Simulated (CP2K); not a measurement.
# Thioacetone: bond lengths and angles

Thioacetone (C₃H₆S), its geometry optimised with PBE in CP2K. Hydrogen atoms carry no label.

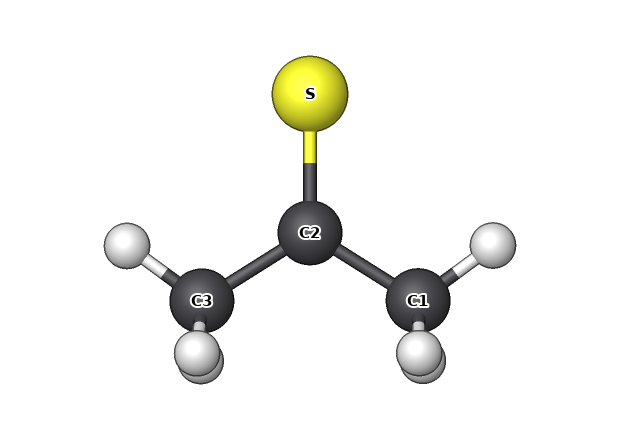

All atoms other than hydrogen lie in one plane, to within 0.01 Å. Among the bonds without hydrogen the shortest is a C–C bond with 1.503 Å, the longest a C–S bond with 1.635 Å.

| bond | length (Å) |
| --- | --- |
| C1–C2 | 1.503 |
| C2–C3 | 1.504 |
| C2–S | 1.635 |

| angle | degrees |
| --- | --- |
| C1–C2–C3 | 115.6 |
| C1–C2–S | 122.2 |
| C3–C2–S | 122.2 |

The run (CP2K, relaxation, PBE, C3H6S, 10 atoms, basis TZV2P-MOLOPT) took 69 s on 2 threads of Intel Xeon Platinum 8559C (Emerald Rapids), shared host.
